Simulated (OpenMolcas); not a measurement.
**RI-MP2/def2-SVPD (RICD fitting, core potential) run of CH3Cl3Sn (methyltin trichloride)**

Aim: the energy change on altering one bond length of CH3Cl3Sn (methyltin trichloride) at RI-MP2/def2-SVPD (RICD fitting, core potential), from 2 runs. 

The calculation is run with OpenMolcas 26.06.

## (1) The molecule

The species is CH3Cl3Sn (8 atoms), meant as a singlet with charge 0. SMILES: `[CH3][Sn]([Cl])([Cl])[Cl]`. Geometry: a GFN2-xTB relaxation, a rough one for these elements and not checked as a minimum.

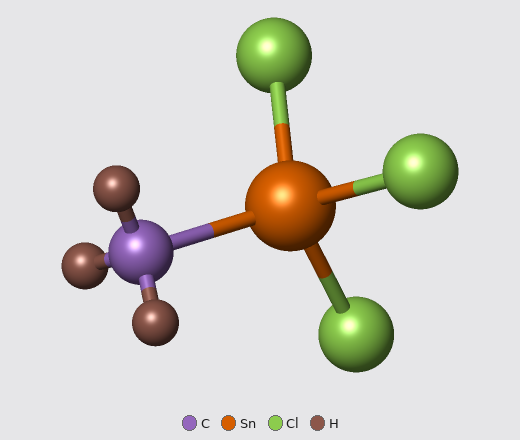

The structure, seen from a chosen angle (carbon purple, tin orange, chlorine green, hydrogen brown).

## (2) A single-point energy at RI-MP2/def2-SVPD (RICD fitting, core potential)

Contents of job.inp:

```
&gateway
  baslib=$CurrDir
  coord
  8
  angstrom
  C       -0.927320      -0.282410       0.895650
  Sn       0.631880       0.191100      -0.609250
  Cl       2.527290      -1.136720      -0.374740
  Cl      -0.119110      -0.114450      -2.790060
  Cl       1.354450       2.398940      -0.471490
  H       -1.211660      -1.317430       0.754370
  H       -0.492730      -0.122760       1.874280
  H       -1.762800       0.383740       0.721240
  basis=def2-SVPD
  group=NoSym
  ricd

&seward

&scf
  prorbitals=0

&mbpt2
  frozen=20
```

The basis set def2-SVPD is read from a file made from the Basis Set Exchange's data (not shown).

Run with:

```sh
export MOLCAS_MEM=1860
pymolcas job.inp > job.log
```

Standard output:

```text
--- Start Module: gateway ---
[...]
--- Stop Module: gateway /rc=_RC_ALL_IS_WELL_ ---
[...]
      Basis functions          157
[...]
--- Start Module: scf ---
[...]
       Convergence after  11 Iterations
[...]
::    Total SCF energy                              -1631.1666759034
[...]
      Total spin, S                                     0.0000000000
[...]
      Total electronic charge=   82.000000
      Total            charge=   -0.000000
[...]
      Dipole Moment (debye):
      Origin of the operator (angstrom)=    0.8035    0.2443   -0.7759
                   X= -2.6044E+00               Y= -8.0912E-01               Z=  2.5287E+00           Total=  3.7192E+00
      Quadrupole Moment (debye*angstrom):
[...]
--- Stop Module: scf /rc=_RC_ALL_IS_WELL_ ---
[...]
--- Start Module: mbpt2 ---
[...]
WARNING!
Default frozen orbitals as non valence orbitals is overwritten by user input.
Default values:  16
[...]
       Reference weight ( Cref**2 )         =        0.78265
::    Total MBPT2 energy                            -1631.8645143707
[...]
--- Stop Module: mbpt2 /rc=_RC_ALL_IS_WELL_ ---
[...]
```

It took 11 s on 1 thread of Intel Xeon Platinum 8488C (Sapphire Rapids), shared host; peak memory 0.11 GiB.

## (3) The distorted shape

Contents of job.input:

```
&GATEWAY
BASLIB
$CurrDir
COORD
8
angstrom
C       -1.649888      -2.490244       0.757890
Sn      -0.090688      -2.016734      -0.747010
Cl       1.804722      -3.344554      -0.512500
Cl      -0.841678      -2.322284      -2.927820
Cl       1.354450       2.398940      -0.471490
H       -1.934228      -3.525264       0.616610
H       -1.215298      -2.330594       1.736520
H       -2.485368      -1.824094       0.583480
BASIS
def2-SVPD
GROUP
NoSym
RICD
&SEWARD
&SCF
PRORBITALS
0
&MBPT2
FROZEN
20
```

The basis set def2-SVPD is read from a file made from the Basis Set Exchange's data (not shown).

Run with:

```sh
export MOLCAS_MEM=1860
pymolcas job.input > job.log
```

Standard output:

```text
--- Start Module: gateway ---
[...]
--- Stop Module: gateway /rc=_RC_ALL_IS_WELL_ ---
[...]
      Basis functions          157
[...]
--- Start Module: scf ---
[...]
       Convergence after  15 Iterations
[...]
::    Total SCF energy                              -1630.9905780588
[...]
      Total spin, S                                     0.0000000000
[...]
      Total electronic charge=   82.000000
      Total            charge=   -0.000000
[...]
      Dipole Moment (debye):
      Origin of the operator (angstrom)=    0.1863   -1.6416   -0.8936
                   X= -6.9615E+00               Y= -1.3714E+01               Z=  1.8629E+00           Total=  1.5492E+01
      Quadrupole Moment (debye*angstrom):
[...]
--- Stop Module: scf /rc=_RC_ALL_IS_WELL_ ---
[...]
--- Start Module: mbpt2 ---
[...]
WARNING!
Default frozen orbitals as non valence orbitals is overwritten by user input.
Default values:  16
[...]
       Reference weight ( Cref**2 )         =        0.75692
::    Total MBPT2 energy                            -1631.7003838731
[...]
--- Stop Module: mbpt2 /rc=_RC_ALL_IS_WELL_ ---
[...]
```

Run time: 14 s. Hardware: 1 thread of Intel Xeon Platinum 8488C (Sapphire Rapids), shared host; peak memory 0.12 GiB.

## (4) Outcome

Level: RI-MP2/def2-SVPD (RICD fitting, core potential), 20 core orbitals frozen.

| quantity | value |
| --- | --- |
| first shape: total energy | -1631.86451 Eh |
| first shape: dipole moment (mean-field density) | 3.72 D |
| first shape: HOMO energy (Hartree–Fock orbitals) | -11.93 eV |
| first shape: LUMO energy (Hartree–Fock orbitals) | 0.91 eV |
| first shape: HOMO–LUMO gap (Hartree–Fock orbitals) | 12.84 eV |
| first shape: correlation energy (20 core orbitals frozen) | -697.8 mEh |
| distorted shape: total energy | -1631.70038 Eh |
| distorted shape: dipole moment (mean-field density) | 15.49 D |
| distorted shape: HOMO energy (Hartree–Fock orbitals) | -8.27 eV |
| distorted shape: LUMO energy (Hartree–Fock orbitals) | -3.71 eV |
| distorted shape: HOMO–LUMO gap (Hartree–Fock orbitals) | 4.56 eV |
| distorted shape: correlation energy (20 core orbitals frozen) | -709.8 mEh |
| energy change with the Sn2–Cl5 bond stretched from 2.327 to 4.654 Å | 4.466 eV |

What this shows: One bond (distorted shape) is far stretched, which a spin-restricted single reference describes badly; perturbation theory on it can break down and give far too much correlation. With the Sn2–Cl5 bond stretched from 2.327 to 4.654 Å the energy rises by 4.47 eV (103 kcal/mol). The first shape isn't relaxed at this level, so the change isn't measured from a minimum. A restricted reference can't describe the breaking bond well at this length. Mulliken charges (distorted shape) of the mean-field density run from -0.75 on Cl5 to +1.93 on Sn2; in a basis this large or diffuse they mean little.
